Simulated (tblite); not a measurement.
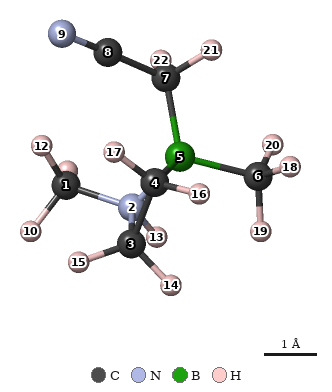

C$_{6}$H$_{13}$BN$_{2}$, before the relaxation. A ball-and-stick model, seen face on.

Level of theory: GFN2-xTB geometry optimisation, gas phase (tblite).

```xyz
22

C    -1.4869    1.1479   -0.6722
N    -0.9631   -0.1561   -0.5110
C    -1.2877   -0.7480    0.7915
C     0.0514   -0.4355    1.3847
B     0.4866   -0.3253   -0.1285
C     1.0500   -1.6881   -0.7635
C     1.4734    0.8771   -0.3422
C     1.3116    1.9566    0.6464
N     1.1637    2.7928    1.4297
H    -2.5830    1.0988   -0.3867
H    -1.4519    1.4307   -1.7412
H    -1.0693    1.9271   -0.0341
H    -1.2468   -0.7993   -1.2766
H    -1.4439   -1.8474    0.6832
H    -2.1455   -0.2163    1.2601
H     0.5332   -1.3202    1.8861
H     0.1176    0.4859    1.9886
H     1.7379   -2.1540   -0.0259
H     0.2112   -2.3758   -0.9418
H     1.5458   -1.4128   -1.7026
H     2.5021    0.4900   -0.1702
H     1.4833    1.2914   -1.3748
```

Where does the relaxation end?

The atom that moves furthest after the best rigid fit is H14 (1.41 Å). Largest moves by element: H 1.41 Å, N 0.64 Å, C 0.59 Å, B 0.22 Å. Some distances before and after: N2–B5 1.509 → 1.673 Å, B5–C7 1.570 → 1.639 Å, C4–B5 1.578 → 1.634 Å, C7–C8 1.473 → 1.427 Å. Bond angles that change, for instance: N2–B5–C7 118.9° → 110.7°, N2–C1–H12 116.8° → 109.2°, H18–C6–H20 113.2° → 106.6°. Among other motions, torsion angles change about N2–C3 by about 45°, N2–B5 by about 35°, C3–C4 by about 35°. Over 154 geometry steps the energy falls by 1.094 eV.

The structure at the end:

```xyz
22

C    -1.5241    0.9934   -1.0125
N    -0.9995   -0.1760   -0.3215
C    -1.2316   -0.2681    1.1383
C     0.1213   -0.8954    1.4697
B     0.6219   -0.4662   -0.0258
C     1.1649   -1.5940   -1.0440
C     1.4832    0.9253   -0.1067
C     0.9788    1.9622    0.7335
N     0.5273    2.7790    1.4017
H    -2.6158    1.0208   -0.9772
H    -1.2045    0.9771   -2.0537
H    -1.1362    1.8935   -0.5389
H    -1.3568   -1.0139   -0.7729
H    -2.1285   -0.8379    1.3940
H    -1.3179    0.7379    1.5470
H     0.0427   -1.9645    1.6581
H     0.6000   -0.4390    2.3315
H     2.1974   -1.8569   -0.8266
H     0.5925   -2.5193   -0.9876
H     1.1397   -1.2619   -2.0818
H     2.5088    0.7152    0.2043
H     1.5261    1.3084   -1.1298
```

After the run, drawn alike:

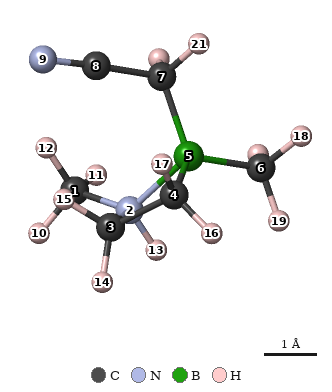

Time and hardware: the GFN2-xTB geometry optimisation behind this (22 atoms in its input) took 0.96 s of wall time on one thread of Intel Xeon 6975P-C, with a peak memory of 0.18 GiB. The host was shared, so the time is rough.
